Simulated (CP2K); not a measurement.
**optB88-vdW/x2c-SVPall (DKH3, ngrids 4) run of C4H6F8O3Ru (SMILES [OH2]->[Ru]12(<-[OH2])(<-[OH2])(<-[C](F)(F)=[C]->1(F)F)<-[C](F)(F)=[C]->2(F)F)**

Aim: the energy difference between two shapes of C4H6F8O3Ru at optB88-vdW/x2c-SVPall (DKH3, ngrids 4), from 2 runs. 

Program for the calculation: CP2K 2026.2.

## Step 1: The structure to begin with

C4H6F8O3Ru: 22 atoms, total charge 0, spin state singlet. As SMILES, `[OH2]->[Ru]12(<-[OH2])(<-[OH2])(<-[C](F)(F)=[C]->1(F)F)<-[C](F)(F)=[C]->2(F)F`. Geometry: a GFN2-xTB relaxation, a rough one for these elements and not checked as a minimum. This is one conformer, not always the lowest.

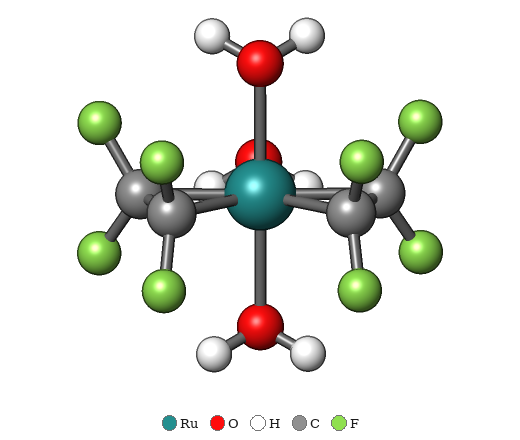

Viewed from a chosen angle; ruthenium teal, oxygen red, hydrogen white, carbon grey, fluorine green.

## Step 2: Energy and forces at optB88-vdW/x2c-SVPall (DKH3, ngrids 4)

The input, job.inp:

```
&global
  project job
  run_type ENERGY_FORCE
  print_level MEDIUM
&end global

&force_eval
  method QS
  &dft
    basis_set_file_name ./x2c_svpall.basis
    potential_file_name POTENTIAL
    charge 0
    multiplicity 1
    # Quickstep
    &qs
      method GAPW
      eps_default 1.0E-10
    &end qs
    # real-space grids
    &mgrid
      cutoff 320
      rel_cutoff 50
      ngrids 4
    &end mgrid
    # cluster boundary conditions
    &poisson
      periodic NONE
      poisson_solver MULTIPOLE
    &end poisson
    # SCF settings
    &scf
      scf_guess ATOMIC
      eps_scf 1.0E-07
      max_scf 50
      &ot ON
        minimizer DIIS
        preconditioner FULL_ALL
      &end ot
      &outer_scf
        eps_scf 1.0E-07
        max_scf 8
      &end outer_scf
    &end scf
    &xc
      &xc_functional
        &gga_x_optb88_vdw
        &end gga_x_optb88_vdw
        &lda_c_pw
        &end lda_c_pw
      &end xc_functional
      &vdw_potential
        potential_type NON_LOCAL
        &non_local
          type DRSLL
          kernel_file_name vdW_kernel_table.dat
          cutoff 100
        &end non_local
      &end vdw_potential
    &end xc
    &relativistic
      method DKH
      dkh_order 3
      transformation ATOM
      potential FULL
    &end relativistic
    &print
      &moments
        periodic F
        reference COM
        max_moment 1
      &end moments
      &mo_cubes
        nlumo 3
        nhomo -1
        write_cube F
      &end mo_cubes
      &hirshfeld OFF
      &end hirshfeld
    &end print
  &end dft
  # atoms, cell and kinds
  &subsys
    &cell
      abc [angstrom] 12.5 12.2 12
      periodic NONE
    &end cell
    &coord
      Ru    -0.007920     0.080350    -0.032230
      O      0.198890    -1.951800    -0.998540
      H     -0.523020    -2.542400    -0.734650
      H      1.024970    -2.384980    -0.735290
      O     -0.212350     2.104720     0.843930
      H     -1.048450     2.535600     0.616220
      H      0.514720     2.696850     0.604590
      O     -0.087470     1.066280    -2.219920
      H     -0.822080     0.639160    -2.674640
      H      0.723310     0.791710    -2.662790
      C      1.521320    -0.336040     1.192180
      F      1.784850    -1.661230     1.363620
      F      1.618360     0.301870     2.368950
      C      1.969930     0.286690    -0.021380
      F      2.729500    -0.465070    -0.882310
      F      2.519860     1.537070     0.057320
      C     -1.443160    -0.627870     1.171550
      F     -1.678420    -0.022360     2.346170
      F     -1.446650    -1.979110     1.341260
      C     -1.988160    -0.102050    -0.048540
      F     -2.771590     1.017690     0.023020
      F     -2.576440    -0.985070    -0.918530
    &end coord
    &topology
      &center_coordinates
      &end center_coordinates
    &end topology
    &kind Ru
      basis_set x2c-SVPall
      potential ALL
      &potential
        9 18 17
        0.50000000 0
      &end potential
    &end kind
    &kind O
      basis_set x2c-SVPall
      potential ALL
    &end kind
    &kind H
      basis_set x2c-SVPall
      potential ALL
    &end kind
    &kind C
      basis_set x2c-SVPall
      potential ALL
    &end kind
    &kind F
      basis_set x2c-SVPall
      potential ALL
    &end kind
  &end subsys
  &print
    &forces ON
    &end forces
  &end print
&end force_eval
```

On the command line:

```
$ OMP_NUM_THREADS=4 cp2k.psmp job.inp > job.out
```

Output:

```text
CP2K| version string:                                       CP2K version 2026.2
 CP2K| Input file name                                                   job.inp

 GLOBAL| Basis set file name                                  ./x2c_svpall.basis
 GLOBAL| Potential file name                                           POTENTIAL
 GLOBAL| Coordinate file name                                      __STD_INPUT__
 GLOBAL| Method name                                                        CP2K
 GLOBAL| Project name                                                        job
 GLOBAL| Run type                                                   ENERGY_FORCE
 GLOBAL| FFT library                                                       FFTW3
 GLOBAL| Diagonalization library                                       ScaLAPACK
 GLOBAL| Global print level                                               MEDIUM
 GLOBAL| Total number of message passing processes                             1
 GLOBAL| Number of threads for this process                                    4
 GLOBAL| CPU model name           Intel(R) Xeon(R) Platinum 8259CL CPU @ 2.50GHz

 CELL| Volume [angstrom^3]:                                          1830.000000
 CELL| Vector a [angstrom]:      12.500     0.000     0.000   |a| =    12.500000
 CELL| Vector b [angstrom]:       0.000    12.200     0.000   |b| =    12.200000
 CELL| Vector c [angstrom]:       0.000     0.000    12.000   |c| =    12.000000
 CELL| Angle (b,c), alpha [degree]:                                    90.000000
 CELL| Angle (a,c), beta  [degree]:                                    90.000000
 CELL| Angle (a,b), gamma [degree]:                                    90.000000
 CELL| Numerically orthorhombic:                                             YES
 CELL| Periodicity                                                          NONE

 GENERATE|  Preliminary Number of Bonds generated:                             0
 GENERATE|  Achieved consistency in connectivity generation.

 PW_GRID| Information for grid number                                          1
 PW_GRID| Cutoff [a.u.]                                                     20.4
 PW_GRID| spherical cutoff:                                                   NO
 PW_GRID|   Bounds   1              0      49                Points:          50
 PW_GRID|   Bounds   2              0      49                Points:          50
 PW_GRID|   Bounds   3              0      49                Points:          50
 PW_GRID| Volume element (a.u.^3)  0.9880E-01     Volume (a.u.^3)     12349.4523
 PW_GRID| Grid span                                                    HALFSPACE

 DFT| Spin restricted Kohn-Sham (RKS) calculation                            RKS
 DFT| Multiplicity                                                             1
 DFT| Number of spin states                                                    1
 DFT| Charge                                                                   0
 DFT| Self-interaction correction (SIC)                                       NO
 DFT| Cutoffs: density                                              1.000000E-10
 DFT|          gradient                                             1.000000E-10
 DFT|          tau                                                  1.000000E-10
 DFT|          cutoff_smoothing_range                               0.000000E+00
 DFT| XC density smoothing                                                  NONE
 DFT| XC derivatives                                                          PW

 FUNCTIONAL| LDA_C_PW:
 FUNCTIONAL| {scale=1.000, spin-unpolarized}
 FUNCTIONAL| GGA_X_OPTB88_VDW:
 FUNCTIONAL| {scale=1.000, spin-unpolarized}

 vdW POTENTIAL|                                             Non-local Functional
 vdW POTENTIAL|       R. Sabatini et al, J.Phys:Condens Matter 24: 424209 (2012)
 vdW POTENTIAL| Based on QE implementation by Brian Kolb, Timo Thonhauser (2009)
 vdW POTENTIAL| DRSLL Functional:           M. Dion et al, PRL 92: 246401 (2004)

 QS| Method:                                                                GAPW
 QS| Density plane wave grid type                        NON-SPHERICAL FULLSPACE
 QS| Number of grid levels:                                                    4
 QS| Density cutoff [a.u.]:                                                160.0
 QS| Multi grid cutoff [a.u.]: 1) grid level                               160.0
 QS|                           2) grid level                                53.3
 QS|                           3) grid level                                17.8
 QS|                           4) grid level                                 5.9
 QS| Grid level progression factor:                                          3.0
 QS| Relative density cutoff [a.u.]:                                        25.0
 QS| Interaction thresholds: eps_pgf_orb:                                1.0E-05
 QS|                         eps_filter_matrix:                          0.0E+00
 QS|                         eps_core_charge:                            1.0E-12
 QS|                         eps_rho_gspace:                             1.0E-10
 QS|                         eps_rho_rspace:                             1.0E-10
 QS|                         eps_gvg_rspace:                             1.0E-05
 QS|                         eps_ppl:                                    1.0E-02
 QS|                         eps_ppnl:                                   1.0E-07
 QS| GAPW|      One center basis from orbital basis primitives
 QS| GAPW|                   eps_fit:                                    1.0E-04
[... 263 lines left out ...]
  Step     Update method      Time    Convergence         Total energy    Change
[... 3 lines left out ...]
  Decoupling Energy:                                               0.0053242408
[... 3 lines left out ...]
  Decoupling Energy:                                               0.0032877547
[... 3 lines left out ...]
  Decoupling Energy:                                               0.0025897568
[... 3 lines left out ...]
  Decoupling Energy:                                               0.0017669579
[... 3 lines left out ...]
  Decoupling Energy:                                               0.0012538907
[... 3 lines left out ...]
  Decoupling Energy:                                               0.0007273729
[... 3 lines left out ...]
  Decoupling Energy:                                               0.0002000149
[... 3 lines left out ...]
  Decoupling Energy:                                               0.0001850951
[... 3 lines left out ...]
  Decoupling Energy:                                               0.0001976461
[... 3 lines left out ...]
  Decoupling Energy:                                               0.0001978152
[... 3 lines left out ...]
  Decoupling Energy:                                               0.0002038046
[... 3 lines left out ...]
  Decoupling Energy:                                               0.0002205801
[... 3 lines left out ...]
  Decoupling Energy:                                               0.0002407090
[... 3 lines left out ...]
  Decoupling Energy:                                               0.0002724085
[... 3 lines left out ...]
  Decoupling Energy:                                               0.0003107934
[... 3 lines left out ...]
  Decoupling Energy:                                               0.0003384603
[... 3 lines left out ...]
  Decoupling Energy:                                               0.0003734716
[... 3 lines left out ...]
  Decoupling Energy:                                               0.0003992521
[... 3 lines left out ...]
  Decoupling Energy:                                               0.0004264677
[... 3 lines left out ...]
  Decoupling Energy:                                               0.0004573363
[... 3 lines left out ...]
  Decoupling Energy:                                               0.0004946977
[... 3 lines left out ...]
  Decoupling Energy:                                               0.0005091874
[... 3 lines left out ...]
  Decoupling Energy:                                               0.0005177565
[... 3 lines left out ...]
  Decoupling Energy:                                               0.0005526509
[... 3 lines left out ...]
  Decoupling Energy:                                               0.0005619616
[... 14 lines left out ...]
  Hartree energy:                                             481.94363498653126
[... 1 line left out ...]
  Dispersion energy:                                            0.85832881637678
[... 6 lines left out ...]
  outer SCF iter =    1 RMS gradient =   0.58E-03 energy =      -5725.9797448929
[... 14 lines left out ...]
  Decoupling Energy:                                               0.0005680921
[... 3 lines left out ...]
  Decoupling Energy:                                               0.0008775422
[... 3 lines left out ...]
  Decoupling Energy:                                               0.0007837014
[... 3 lines left out ...]
  Decoupling Energy:                                               0.0005091579
[... 3 lines left out ...]
  Decoupling Energy:                                               0.0004349343
[... 3 lines left out ...]
  Decoupling Energy:                                               0.0005320330
[... 3 lines left out ...]
  Decoupling Energy:                                               0.0005102839
[... 3 lines left out ...]
  Decoupling Energy:                                               0.0005090115
[... 3 lines left out ...]
  Decoupling Energy:                                               0.0005091454
[... 3 lines left out ...]
  Decoupling Energy:                                               0.0005089826
[... 1 line left out ...]
  Decoupling Energy:                                               0.0005090155
    20 OT DIIS     0.15E+00    5.1     0.00000025     -5726.6212720154  7.37E-09
  Decoupling Energy:                                               0.0005089931
    21 OT DIIS     0.15E+00    4.2     0.00000015     -5726.6212720098  5.63E-09
  Decoupling Energy:                                               0.0005089974
    22 OT DIIS     0.15E+00    4.5     0.00000008     -5726.6212719933  1.65E-08

  *** SCF run converged in    22 steps ***

  Electronic density on regular grids:       -106.5087668659       63.4912331341
  Core density on regular grids:              170.0000000000        0.0000000000
  Hard and soft densities (Lebedev):         -215.5078108031     -152.0163428868
  Total Rho_soft + Rho1_hard - Rho1_soft     -170.0002347821
  Total charge density (r-space):              -0.0002347821
  Total Rho_soft + Rho0_soft (g-space):        -0.0002360322

  Overlap energy of the core charge distribution:               0.00000150166626
  Self energy of the core charge distribution:              -2272.42234213986831
  Core Hamiltonian energy:                                  -3959.03487880570765
  Hartree energy:                                             481.99956036059660
  Exchange-correlation energy:                                -62.88168188994576
  Dispersion energy:                                            0.86099064950678

  GAPW| Exc from hard and soft atomic rho1:                  -208.33803667626029
  GAPW| local Eh = 1 center integrals:                        293.19511500672479

  Total energy:                                             -5726.62127199328734

  outer SCF iter =    2 RMS gradient =   0.78E-07 energy =      -5726.6212719933
  outer SCF loop converged in   2 iterations or   72 steps

 !-----------------------------------------------------------------------------!
                     Mulliken Population Analysis

 #  Atom  Element  Kind  Atomic population                           Net charge
       1     Ru       1         44.878063                             -0.878063
       2     O        2          8.106779                             -0.106779
       3     H        3          0.802131                              0.197869
[... 18 lines of this table left out ...]
      22     F        5          9.192476                             -0.192476
 # Total charge                            170.000000                  0.000000

 !-----------------------------------------------------------------------------!

 ELECTRIC/MAGNETIC MOMENTS
  Reference Point [Bohr]             11.85897842     11.25982781     12.10050541
  Charges
    Electronic=   -170.00000000    Core=   170.00000000    Total=     0.00000000
  Dipoles are based on the traditional operator.
  Dipole moment [Debye]
    X= -0.7168536E-01 Y=  0.1082046E+01 Z= -0.4872492E+01  Total=      4.9917070

  Eigenvalues of the occupied subspace spin            1
 ---------------------------------------------
    -806.67731873   -116.99437023   -104.19239528   -104.19067559
    -104.19007661    -24.34076152    -24.34055949    -24.33998045
     -24.33992823    -24.33720491    -24.33702134    -24.33668537
[... 17 lines of this table left out ...]
      -0.23996441     -0.21207091     -0.20873483     -0.17369023
      -0.17322773
 Fermi Energy [eV] :   -4.713766

  Using OT eigensolver for additional unoccupied orbitals spin            1
  Lowest Eigenvalues of the unoccupied subspace spin            1
 -----------------------------------------------------
 WARNING : did not converge in ot_eigensolver
 number of iterations          299  exceeded maximum
 current gradient / target gradient   5.9391203319001698E-005  /    1.0000000000000001E-005
      -0.08123852     -0.05856561     -0.01367369

 HOMO - LUMO gap [eV] :    2.503154
  Decoupling Energy:                                               0.0005089961

 ENERGY| Total FORCE_EVAL ( QS ) energy [hartree]          -5726.621271966494533

 FORCES| Atomic forces [hartree/bohr]
 FORCES|   Atom     x               y               z               |f|
 FORCES|      1 -1.16582514E-03  1.09954100E-02 -2.57945737E-02   2.80645367E-02
 FORCES|      2 -2.91878494E-03  2.33274541E-02 -7.11956743E-03   2.45637469E-02
 FORCES|      3 -7.15069233E-03 -3.75483086E-03  7.16838098E-03   1.07989278E-02
[... 19 lines of this table left out ...]
 FORCES| Sum    -1.05371535E-03  3.21331789E-04  6.18859889E-04
 FORCES| Total atomic force                                       1.26354965E-03

 MEMORY| Estimated peak process memory [MiB]                                1402

 -------------------------------------------------------------------------------
 ----                             MULTIGRID INFO                            ----
 -------------------------------------------------------------------------------
 count for grid        1:         394090          cutoff [a.u.]          160.00
 count for grid        2:          28497          cutoff [a.u.]           53.33
 count for grid        3:          12321          cutoff [a.u.]           17.78
 count for grid        4:           3192          cutoff [a.u.]            5.93
 total gridlevel count  :         438100

 -------------------------------------------------------------------------------
 -                                                                             -
 -                                T I M I N G                                  -
 -                                                                             -
 -------------------------------------------------------------------------------
 SUBROUTINE                       CALLS  ASD         SELF TIME        TOTAL TIME
                                MAXIMUM       AVERAGE  MAXIMUM  AVERAGE  MAXIMUM
 CP2K                                 1  1.0    0.176    0.176  291.690  291.690
 qs_forces                            1  2.0    0.000    0.000  290.183  290.183
 qs_energies                          1  3.0    0.000    0.000  285.651  285.651
 scf_env_do_scf                       1  4.0    0.000    0.000  281.864  281.864
 scf_env_do_scf_inner_loop           72  5.0    0.011    0.011  275.186  275.186
 rebuild_ks_matrix                   73  7.0    0.001    0.001  255.329  255.329
 qs_ks_build_kohn_sham_matrix        73  8.0    0.025    0.025  255.329  255.329
 qs_ks_update_qs_env                 74  6.0    0.001    0.001  251.018  251.018
 qs_vxc_create                       73  9.0    0.005    0.005  184.956  184.956
 fft_wrap_pw1pw2                   5110 11.0    0.186    0.186  159.424  159.424
 fft_wrap_pw1pw2_160                949 12.7   22.048   22.048  121.878  121.878
 xc_vxc_pw_create                    73 10.0    1.382    1.382   97.476   97.476
 calculate_dispersion_nonloc         73 10.0   12.407   12.407   87.475   87.475
 fft3d_s                           5111 13.0   86.571   86.571   86.598   86.598
 xc_pw_derive                       438 12.0    0.009    0.009   60.730   60.730
 -------------------------------------------------------------------------------

 -------------------------------------------------------------------------------
```

It took 4.9 min on 4 threads of Intel Xeon Platinum 8259CL at 2.50GHz (Skylake/Cascade Lake), shared host; peak memory 1.5 GiB.

(Part 1 of 2 ends here.)
